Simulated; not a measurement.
**Run report: C2H4ClFSi, molecular dynamics (part 4 of 6)**

The same run, continued: C2H4ClFSi; RKS PBE-D4/STO-3G. It belongs to a series of runs on one base structure; here: dynamics from the start.

Geometry of the input (Å):
```
F  -1.2879  -1.3980  1.0363
C  -1.2997  -0.0925  0.6589
Cl -2.8635  0.7499  1.1673
C  -0.3204  0.5641  -0.0105
Si 1.2778  -0.2243  -0.5522
H  -0.5086  1.6269  -0.2293
H  2.3977  0.4742  0.0644
H  1.2897  -1.6224  -0.1519
H  1.4034  -0.1241  -2.0001
```

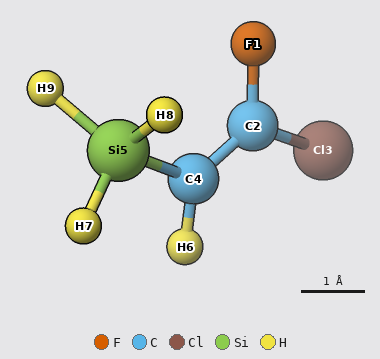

Figure 1. The geometry at step 251 of the log (ball-and-stick view, seen at a tilt; atoms are numbered from 1 in the order of the input).

## Trajectory as extended XYZ, continued
```
9
Properties=species:S:1:pos:R:3:forces:R:3 step=144 time_fs=72.0 energy=-24947.45561 temperature=403.9
F    -1.3474   -1.4701    0.9973   -0.4570  -0.0874  -0.1593
C    -1.3989   -0.1653    0.6277    3.2528   1.8164  -1.4000
Cl   -2.8340    0.7929    1.1880   -0.7473  -0.0220   0.3056
C    -0.3491    0.5268   -0.0184   -0.7730  -3.1428   1.8041
Si    1.3336   -0.1962   -0.5387   -2.7523   0.8226  -2.6461
H    -0.3733    1.6009   -0.0282   -0.6295   1.0969  -0.2728
H     2.0993    1.0175   -0.5736    0.6778   0.1402  -0.2469
H     1.8986   -1.1353    0.3333    0.4957  -1.1214   0.8875
H     1.0124   -0.7513   -1.9543    0.9327   0.4977   1.7280
9
Properties=species:S:1:pos:R:3:forces:R:3 step=152 time_fs=76.0 energy=-24947.68918 temperature=661.5
F    -1.3497   -1.4542    1.0036   -0.3264  -0.8318  -0.2395
C    -1.3768   -0.1798    0.5780    0.5694   1.5090   0.4794
Cl   -2.8302    0.7898    1.1898   -0.3623  -0.2533   0.0673
C    -0.3593    0.5248    0.0211    1.2070   0.7014  -0.1285
Si    1.3250   -0.1953   -0.5484   -1.4340   0.2513  -0.2550
H    -0.4269    1.6667    0.0381   -0.3116  -1.5570  -0.3715
H     2.1364    1.0176   -0.6026    0.2696  -0.3691  -0.1713
H     1.8211   -1.1501    0.4571   -0.0421   0.1696  -0.4106
H     1.1106   -0.8212   -1.9036    0.4304   0.3799   1.0297
9
Properties=species:S:1:pos:R:3:forces:R:3 step=159 time_fs=79.5 energy=-24947.51501 temperature=473.3
F    -1.3540   -1.4453    1.0074   -0.1959  -0.5332  -0.5564
C    -1.3505   -0.1777    0.5389   -2.2254  -0.5955   2.5140
Cl   -2.8282    0.7862    1.1916   -0.0345  -0.3677  -0.1919
C    -0.3561    0.5252    0.0552    3.2099   0.1543  -1.9270
Si    1.3107   -0.1924   -0.5579    0.0270   1.2889   4.0889
H    -0.5153    1.5926    0.0507   -0.0603   0.8968  -0.4446
H     2.2058    0.9785   -0.6493   -0.1716  -0.5618  -0.0102
H     1.7581   -1.1608    0.5327   -0.2541   0.9215  -1.1686
H     1.2511   -0.8505   -1.7551   -0.2952  -1.2033  -2.3044
9
Properties=species:S:1:pos:R:3:forces:R:3 step=167 time_fs=83.5 energy=-24947.56791 temperature=530.9
F    -1.3603   -1.4393    1.0076   -0.1107  -0.6410  -0.5342
C    -1.3441   -0.1805    0.5226   -1.6361  -0.3468   2.4523
Cl   -2.8261    0.7806    1.1929    0.1007  -0.3587  -0.3492
C    -0.3180    0.5295    0.0727    0.9079   1.3823  -1.8597
Si    1.2937   -0.1841   -0.5530    0.0874  -0.1639  -0.8285
H    -0.6204    1.5960    0.0009    0.6712  -0.1544  -0.3809
H     2.2702    0.8691   -0.7040    0.0980   0.2612   0.1009
H     1.6638   -1.0718    0.4880    0.5292  -0.6364   0.7176
H     1.3745   -0.9994   -1.8103   -0.6476   0.6576   0.6817
9
Properties=species:S:1:pos:R:3:forces:R:3 step=175 time_fs=87.5 energy=-24947.41902 temperature=369.1
F    -1.3676   -1.4388    1.0038   -0.0292  -1.0425  -0.2094
C    -1.3563   -0.1855    0.5361    1.2567   1.8458   0.7820
Cl   -2.8236    0.7735    1.1928    0.0114  -0.2320  -0.3201
C    -0.2700    0.5478    0.0674   -3.1599   0.5318  -0.5830
Si    1.2780   -0.1764   -0.5498    1.6391  -1.6582  -1.5689
H    -0.6309    1.6012   -0.1025    0.8614  -0.6045  -0.0629
H     2.3420    0.7881   -0.7440   -0.1268   0.3760   0.1693
H     1.6372   -1.0548    0.5223    0.4128  -0.4282   0.4349
H     1.4009   -1.0761   -1.8105   -0.8656   1.2118   1.3580
9
Properties=species:S:1:pos:R:3:forces:R:3 step=182 time_fs=91.0 energy=-24947.42407 temperature=376.8
F    -1.3742   -1.4447    0.9987    0.1389  -0.4809  -0.2508
C    -1.3563   -0.1728    0.5576    2.1987   2.1078   0.0768
Cl   -2.8214    0.7665    1.1915   -0.1584  -0.0678  -0.2347
C    -0.2566    0.5681    0.0561   -3.2519  -2.3113   0.3172
Si    1.2711   -0.1759   -0.5527    2.7274  -0.9530   2.7420
H    -0.5458    1.5590   -0.2091   -0.2289   1.6056  -0.1880
H     2.3886    0.7616   -0.7586   -0.6117   0.0649   0.1751
H     1.6651   -1.0921    0.6043   -0.1853   0.8382  -1.1843
H     1.3202   -1.0151   -1.6716   -0.6288  -0.8034  -1.4532
9
Properties=species:S:1:pos:R:3:forces:R:3 step=190 time_fs=95.0 energy=-24947.70737 temperature=689.6
F    -1.3805   -1.4543    0.9908    0.4122   0.9845  -0.5722
C    -1.3322   -0.1354    0.5843    0.8305   0.2034   0.4886
Cl   -2.8196    0.7581    1.1892   -0.3452   0.1095  -0.1198
C    -0.2792    0.5728    0.0438   -1.6042   1.0058  -1.0357
Si    1.2762   -0.1805   -0.5441    1.0965  -1.0548   1.0213
H    -0.4602    1.6420   -0.3292   -0.1861  -1.3363   1.0300
H     2.3664    0.7486   -0.7551   -0.1579   0.3681  -0.1344
H     1.6810   -1.0407    0.5591    0.1679  -0.1271  -0.1020
H     1.1370   -1.0365   -1.6877   -0.2136  -0.1529  -0.5758
9
Properties=species:S:1:pos:R:3:forces:R:3 step=197 time_fs=98.5 energy=-24947.55739 temperature=528.7
F    -1.3834   -1.4567    0.9802    0.6750   1.9520  -0.6976
C    -1.3022   -0.0997    0.6128   -1.1638  -1.8096   1.1904
Cl   -2.8191    0.7512    1.1866   -0.4435   0.2345  -0.0002
C    -0.3155    0.5820    0.0239    1.5054  -0.1011  -1.0839
Si    1.2855   -0.1888   -0.5315   -1.3750  -1.2468  -2.5530
H    -0.4151    1.6119   -0.3301   -0.6846   0.3905   0.4929
H     2.3219    0.7792   -0.7659    0.1083   0.4300  -0.2961
H     1.7164   -1.0093    0.5054    0.6436  -1.2256   1.2469
H     0.9542   -1.0848   -1.7852    0.7346   1.3761   1.7006
9
Properties=species:S:1:pos:R:3:forces:R:3 step=205 time_fs=102.5 energy=-24947.72907 temperature=718.5
F    -1.3815   -1.4452    0.9630    0.7766   1.7308  -0.4121
C    -1.2806   -0.0793    0.6585   -1.4084  -1.9452   0.5860
Cl   -2.8205    0.7442    1.1838   -0.5964   0.3825   0.2068
C    -0.3407    0.5899   -0.0105    2.0499  -0.4212  -0.2424
Si    1.2908   -0.2045   -0.5271   -0.3109  -0.3804   0.5656
H    -0.4548    1.6420   -0.2649   -0.4407   0.4778   0.2037
H     2.2739    0.8596   -0.8154   -0.3711  -0.4536  -0.0792
H     1.8226   -1.0992    0.5628   -0.4252   0.6089  -0.8897
H     0.8427   -0.9753   -1.6951    0.7262   0.0003   0.0612
9
Properties=species:S:1:pos:R:3:forces:R:3 step=213 time_fs=106.5 energy=-24947.52490 temperature=497.8
F    -1.3736   -1.4206    0.9426    0.5958   0.0627   0.1453
C    -1.2746   -0.0812    0.7102    0.3377   0.2454  -1.4373
Cl   -2.8245    0.7389    1.1819   -0.7840   0.5058   0.3993
C    -0.3429    0.5936   -0.0463   -0.2250   0.7208   1.5789
Si    1.2943   -0.2213   -0.5197    0.0244   1.5788   2.0051
H    -0.5522    1.7187   -0.1715    0.4524  -1.6776   0.1149
H     2.1831    0.8847   -0.8788    0.0931  -0.3846   0.0273
H     1.8800   -1.1254    0.5213   -0.4620   0.5913  -0.6614
H     0.8225   -0.8817   -1.6246   -0.0323  -1.6428  -2.1721
9
Properties=species:S:1:pos:R:3:forces:R:3 step=220 time_fs=110.0 energy=-24947.38284 temperature=343.5
F    -1.3626   -1.3982    0.9255    0.3975  -1.4537   0.5206
C    -1.2675   -0.0818    0.7420    1.0548   1.6583  -2.5028
Cl   -2.8307    0.7360    1.1815   -0.7479   0.5249   0.4720
C    -0.3444    0.6003   -0.0624   -0.4499  -2.9521   2.8578
Si    1.2962   -0.2301   -0.5070   -2.8509   0.9642  -3.4169
H    -0.5964    1.6360   -0.0774    0.2350   1.6648  -0.4947
H     2.1143    0.8626   -0.9331    0.7577   0.2539  -0.0218
H     1.8832   -1.0889    0.4173    0.6078  -0.9895   1.3368
H     0.8252   -0.9617   -1.7651    0.9960   0.3292   1.2491
9
Properties=species:S:1:pos:R:3:forces:R:3 step=228 time_fs=114.0 energy=-24947.50983 temperature=483.7
F    -1.3469   -1.3829    0.9097    0.2997  -1.6448   0.6637
C    -1.2490   -0.0649    0.7501   -0.4872   0.6375  -1.5874
Cl   -2.8407    0.7348    1.1830   -0.4070   0.4297   0.4396
C    -0.3513    0.5822   -0.0489    0.1949   0.7951   1.7357
Si    1.2860   -0.2357   -0.5074   -0.7718  -0.1456  -2.5609
H    -0.5959    1.6862   -0.0348    0.8316  -0.8339  -0.5768
H     2.1278    0.8577   -0.9908    0.2123  -0.2209   0.3921
H     1.9448   -1.1448    0.4425   -0.3367   0.4169   0.0568
H     0.9513   -1.0238   -1.7810    0.4642   0.5660   1.4372
9
Properties=species:S:1:pos:R:3:forces:R:3 step=235 time_fs=117.5 energy=-24947.50307 temperature=479.9
F    -1.3312   -1.3800    0.9002    0.2829  -0.7792   0.6076
C    -1.2378   -0.0436    0.7407   -2.6864  -1.4837   0.1604
Cl   -2.8510    0.7352    1.1859   -0.0523   0.3239   0.3527
C    -0.3537    0.5694   -0.0191    2.4585   2.2749  -0.4534
Si    1.2730   -0.2402   -0.5186    1.3896   0.8413   1.4992
H    -0.5086    1.6831   -0.0663    0.3997  -0.8143  -0.3461
H     2.1716    0.8334   -0.9972   -0.2476  -0.3392   0.5568
H     1.9701   -1.1623    0.4919   -0.9545   1.2556  -0.7347
H     1.1184   -1.0277   -1.6453   -0.5899  -1.2794  -1.6424
9
Properties=species:S:1:pos:R:3:forces:R:3 step=243 time_fs=121.5 energy=-24947.69826 temperature=696.8
F    -1.3110   -1.3827    0.8940    0.1153  -0.2612   0.5146
C    -1.2549   -0.0353    0.7302   -2.0404  -1.3245  -0.0025
Cl   -2.8631    0.7371    1.1907    0.0657   0.2330   0.2605
C    -0.3287    0.5753    0.0114    2.3398  -0.2314  -0.7196
Si    1.2636   -0.2421   -0.5269    0.2271  -0.3117  -0.9854
H    -0.3606    1.6271   -0.1550   -0.4113   1.4958  -0.1443
H     2.1980    0.7720   -0.9344    0.1472   0.4809   0.0496
H     1.8851   -1.0334    0.4763    0.1821  -0.3037   0.9939
H     1.2392   -1.1705   -1.6597   -0.6255   0.2227   0.0332
9
Properties=species:S:1:pos:R:3:forces:R:3 step=251 time_fs=125.5 energy=-24947.56449 temperature=553.9
F    -1.2900   -1.3879    0.8919   -0.1782  -0.2938   0.4649
C    -1.2954   -0.0421    0.7181    1.1774   0.5752  -1.5640
Cl   -2.8750    0.7400    1.1966   -0.0669   0.1777   0.2064
C    -0.2768    0.5859    0.0327   -0.9718   1.4707  -0.2681
Si    1.2567   -0.2454   -0.5390    1.1110  -1.7413  -1.3613
H    -0.2702    1.6977   -0.2474   -0.7205  -1.4415   0.8335
H     2.2375    0.7685   -0.8598   -0.0615   0.2613  -0.2376
H     1.8119   -0.9308    0.5859    0.2123  -0.4890   0.5576
H     1.2643   -1.2953   -1.6916   -0.5017   1.4808   1.3686
9
Properties=species:S:1:pos:R:3:forces:R:3 step=258 time_fs=129.0 energy=-24947.48446 temperature=467.4
F    -1.2726   -1.3941    0.8931   -0.3642   0.2004   0.3165
C    -1.3209   -0.0439    0.6926    2.8776   0.9044  -1.9063
Cl   -2.8856    0.7432    1.2025   -0.0160   0.0842   0.1134
C    -0.2392    0.6060    0.0489   -2.9496  -1.5314   0.6807
Si    1.2553   -0.2549   -0.5546    2.4345  -0.1044   3.1090
H    -0.2763    1.6448   -0.2440   -0.6416   0.9712   0.2824
H     2.2643    0.7966   -0.8218   -0.5434  -0.4643  -0.2975
H     1.7740   -0.8998    0.7457   -0.4140   0.3174  -1.6543
H     1.2228   -1.2489   -1.5794   -0.3833  -0.3775  -0.6440
9
Properties=species:S:1:pos:R:3:forces:R:3 step=266 time_fs=133.0 energy=-24947.61556 temperature=613.3
F    -1.2555   -1.3993    0.8968   -0.4775   1.0584  -0.0207
C    -1.3181   -0.0372    0.6424    1.8039  -0.5160  -0.4432
Cl   -2.8976    0.7471    1.2096    0.4594  -0.1458  -0.1573
C    -0.2296    0.6151    0.0736   -2.6410   0.1856  -0.3942
Si    1.2650   -0.2658   -0.5575    0.6959   0.9414   2.8460
H    -0.3700    1.6836   -0.1931   -0.0308  -0.2164   0.3440
H     2.2325    0.7764   -0.8244    0.1275  -0.0248  -0.5405
H     1.6882   -0.8377    0.7271    0.3379  -0.4711  -0.5616
H     1.1177   -1.2544   -1.5455   -0.2754  -0.8114  -1.0723
9
Properties=species:S:1:pos:R:3:forces:R:3 step=273 time_fs=136.5 energy=-24947.48428 temperature=474.2
F    -1.2436   -1.3972    0.8999   -0.4631   1.3662  -0.3571
C    -1.2974   -0.0363    0.5935   -1.0375  -2.1373   1.6081
Cl   -2.9066    0.7500    1.2154    0.9561  -0.3906  -0.4504
C    -0.2477    0.6225    0.0919   -0.2930   2.1937  -1.7486
Si    1.2766   -0.2716   -0.5483   -1.7173  -0.2210  -1.6176
H    -0.4601    1.7215   -0.1139    0.5592  -1.1166   0.2200
H     2.2136    0.7509   -0.8911    0.5114   0.2750  -0.5047
H     1.6533   -0.8421    0.6486    1.1446  -1.4074   1.6081
H     0.9967   -1.3426   -1.6319    0.3395   1.4379   1.2422
9
Properties=species:S:1:pos:R:3:forces:R:3 step=281 time_fs=140.5 energy=-24947.60775 temperature=612.3
F    -1.2334   -1.3852    0.9009   -0.3799   0.4735  -0.4296
C    -1.2856   -0.0592    0.5562   -2.2852  -1.4447   2.3266
Cl   -2.9130    0.7518    1.2201    1.2201  -0.6161  -0.6380
C    -0.2706    0.6502    0.0935    1.7992  -0.9817  -1.4116
Si    1.2829   -0.2790   -0.5423   -0.4241   0.2328   1.1341
H    -0.4987    1.6809   -0.0040    0.1733   1.9071  -0.4462
H     2.2454    0.7403   -1.0288   -0.3286  -0.6327   0.1803
H     1.7456   -1.0011    0.7030   -0.0195   0.4812  -1.1930
H     0.9003   -1.2711   -1.5857    0.2448   0.5805   0.4775
9
Properties=species:S:1:pos:R:3:forces:R:3 step=289 time_fs=144.5 energy=-24947.49431 temperature=491.5
F    -1.2263   -1.3704    0.8988   -0.2835  -1.7755   0.0563
C    -1.2998   -0.0965    0.5463   -0.5580   2.8233   0.8740
Cl   -2.9143    0.7509    1.2222    1.1527  -0.7516  -0.6308
C    -0.2758    0.6743    0.0776    0.0065   0.4127  -0.2212
Si    1.2868   -0.2841   -0.5305    0.3358   1.7780   2.6755
H    -0.4905    1.7992    0.0527    0.5650  -1.5137  -0.2944
H     2.2425    0.6513   -1.1462   -0.1472  -0.3008   0.3801
H     1.8488   -1.1111    0.6230   -0.3983   0.9379  -1.1362
H     0.8236   -1.1406   -1.4985   -0.6730  -1.6102  -1.7034
9
Properties=species:S:1:pos:R:3:forces:R:3 step=296 time_fs=148.0 energy=-24947.46846 temperature=464.5
F    -1.2219   -1.3677    0.8970   -0.2446  -2.2045   0.1544
C    -1.3193   -0.1032    0.5479    0.8150   4.4521   0.0266
Cl   -2.9112    0.7474    1.2217    0.9731  -0.7256  -0.5668
C    -0.2781    0.6953    0.0606   -0.4126  -2.2913   0.8056
Si    1.2900   -0.2820   -0.5108   -2.8977   0.4718  -2.2018
H    -0.4247    1.7852    0.0630    0.0125   0.0040  -0.3237
H     2.2250    0.5385   -1.2080    0.5558   0.6141  -0.0273
H     1.9041   -1.1111    0.4312    0.6297  -0.7101   1.3654
H     0.7032   -1.1698   -1.5711    0.5687   0.3894   0.7676
9
Properties=species:S:1:pos:R:3:forces:R:3 step=304 time_fs=152.0 energy=-24947.47967 temperature=478.4
F    -1.2190   -1.3792    0.8956   -0.4300   0.2224  -0.4461
C    -1.3326   -0.0627    0.5517    0.9910   1.3249   0.6209
Cl   -2.9039    0.7406    1.2189    0.6654  -0.4734  -0.4646
C    -0.2846    0.6925    0.0502    0.2065  -1.8362   0.8825
Si    1.2807   -0.2773   -0.4977   -1.4607  -0.8635  -2.4702
H    -0.3462    1.7819    0.0296   -0.2570   0.3466  -0.2393
H     2.2633    0.4820   -1.2703   -0.2270   0.3633   0.4203
H     2.0328   -1.1797    0.3645   -0.3386   0.2658   0.5510
H     0.6370   -1.1668   -1.5669    0.8505   0.6502   1.1456
9
Properties=species:S:1:pos:R:3:forces:R:3 step=311 time_fs=155.5 energy=-24947.31374 temperature=299.9
F    -1.2193   -1.3887    0.8916   -0.5742   2.1010  -0.7632
C    -1.3345   -0.0119    0.5613    0.2961  -2.1726   1.3835
Cl   -2.8950    0.7329    1.2148    0.2908  -0.1323  -0.3226
C    -0.2878    0.6716    0.0497    1.2077   1.7956   0.1996
Si    1.2659   -0.2759   -0.4967    1.6588  -0.2138   0.5649
H    -0.3094    1.8146   -0.0280   -0.2711  -1.5641  -0.0036
H     2.2778    0.4824   -1.2785   -0.7040   0.1663   0.6383
H     2.1152   -1.2212    0.3898   -1.3971   1.3741  -0.4531
H     0.6701   -1.1033   -1.4449   -0.5070  -1.3542  -1.2438
9
Properties=species:S:1:pos:R:3:forces:R:3 step=319 time_fs=159.5 energy=-24947.54531 temperature=556.2
F    -1.2239   -1.3842    0.8815   -0.5740   2.6174  -0.6127
C    -1.3320    0.0213    0.5880    0.6747  -3.5286   1.0788
Cl   -2.8837    0.7237    1.2088   -0.2104   0.2328  -0.0978
C    -0.2780    0.6617    0.0524    1.0064  -0.8882   0.3436
Si    1.2550   -0.2758   -0.4944   -0.8154  -0.5217  -0.9254
H    -0.3057    1.7104   -0.1010   -0.2812   1.8005  -0.2347
H     2.2115    0.5172   -1.2114    0.1026   0.6552  -0.1456
H     2.0373   -1.1022    0.3815   -0.0850  -0.0565   0.8862
H     0.6600   -1.1899   -1.4442    0.1825  -0.3109  -0.2923
9
Properties=species:S:1:pos:R:3:forces:R:3 step=327 time_fs=163.5 energy=-24947.68938 temperature=720.2
F    -1.2330   -1.3598    0.8668   -0.4117   1.0827  -0.0309
C    -1.3203    0.0124    0.6278    1.6084  -1.7474  -0.1613
Cl   -2.8733    0.7153    1.2023   -0.5595   0.4320   0.0991
C    -0.2570    0.6501    0.0585   -0.7849   1.6880   0.0396
Si    1.2406   -0.2783   -0.4972   -1.3847  -1.2095  -2.4817
H    -0.3419    1.7527   -0.1922   -0.0359  -1.0999   0.4655
H     2.1474    0.6376   -1.1537    0.0863   0.1036  -0.1343
H     1.9410   -0.9828    0.5030    0.4797  -0.5153   1.0745
H     0.6717   -1.3273   -1.4940    1.0022   1.2659   1.1295
9
Properties=species:S:1:pos:R:3:forces:R:3 step=334 time_fs=167.0 energy=-24947.72315 temperature=761.1
F    -1.2438   -1.3313    0.8534   -0.1533  -1.7344   0.5830
C    -1.2941   -0.0134    0.6616    1.5823   1.5242  -1.1718
Cl   -2.8660    0.7094    1.1969   -0.4997   0.4198   0.1615
C    -0.2455    0.6522    0.0651   -1.7963   0.4721   0.2183
Si    1.2227   -0.2852   -0.5090    1.7053   0.1124   1.3822
H    -0.3817    1.7179   -0.2273    0.0354  -0.4089   0.4712
H     2.1010    0.7566   -1.1195   -0.3240  -0.9037   0.1858
H     1.9032   -0.9314    0.7205   -0.6893   0.6954  -1.5605
H     0.7913   -1.3197   -1.4241    0.1396  -0.1769  -0.2698
9
Properties=species:S:1:pos:R:3:forces:R:3 step=342 time_fs=171.0 energy=-24947.55698 temperature=581.6
F    -1.2573   -1.3123    0.8426    0.0722  -3.8384   0.8960
C    -1.2471   -0.0246    0.6872   -0.2992   3.1727  -0.9240
Cl   -2.8595    0.7044    1.1914   -0.1510   0.3508   0.1559
C    -0.2514    0.6566    0.0756   -0.7797  -1.0908  -0.1762
Si    1.2097   -0.2916   -0.5156    1.1295   1.4204   2.4598
H    -0.4298    1.6692   -0.2161   -0.0630   1.3364   0.0016
H     2.0171    0.7811   -1.0644    0.4353  -0.3553  -0.2988
H     1.7826   -0.7943    0.7768    0.0028   0.0494  -1.1072
H     0.9462   -1.3518   -1.3935   -0.3468  -1.0453  -1.0070
9
Properties=species:S:1:pos:R:3:forces:R:3 step=349 time_fs=174.5 energy=-24947.28894 temperature=291.1
F    -1.2687   -1.3190    0.8387    0.2800  -2.3527   0.6762
C    -1.2091   -0.0052    0.7008   -3.0921   0.1833   0.6144
Cl   -2.8545    0.7013    1.1871    0.0793   0.3768   0.1874
C    -0.2650    0.6540    0.0816    0.7723   2.9535  -2.3011
Si    1.2031   -0.2919   -0.5124   -0.8524  -0.2414  -2.0579
H    -0.4714    1.7432   -0.1933    0.5396  -1.3662   0.5691
H     1.9917    0.7558   -1.0495    0.9235   0.3431  -0.6189
H     1.6824   -0.6712    0.7130    1.4632  -1.2056   1.9432
H     1.0438   -1.4792   -1.4669   -0.1132   1.3092   0.9877
```

Timing: the PBE-D4/STO-3G dynamics run behind this (9 atoms in its input) took 8 min of wall time on one thread of Intel Xeon 6975P-C (Granite Rapids). Command: `dft run input.yaml --threads 1 --pin off --max-ram 2048MiB --backend cpu --events-out ev --progress --plain --runs-dir out`. The host was shared, so the time is rough. The program was a development build.
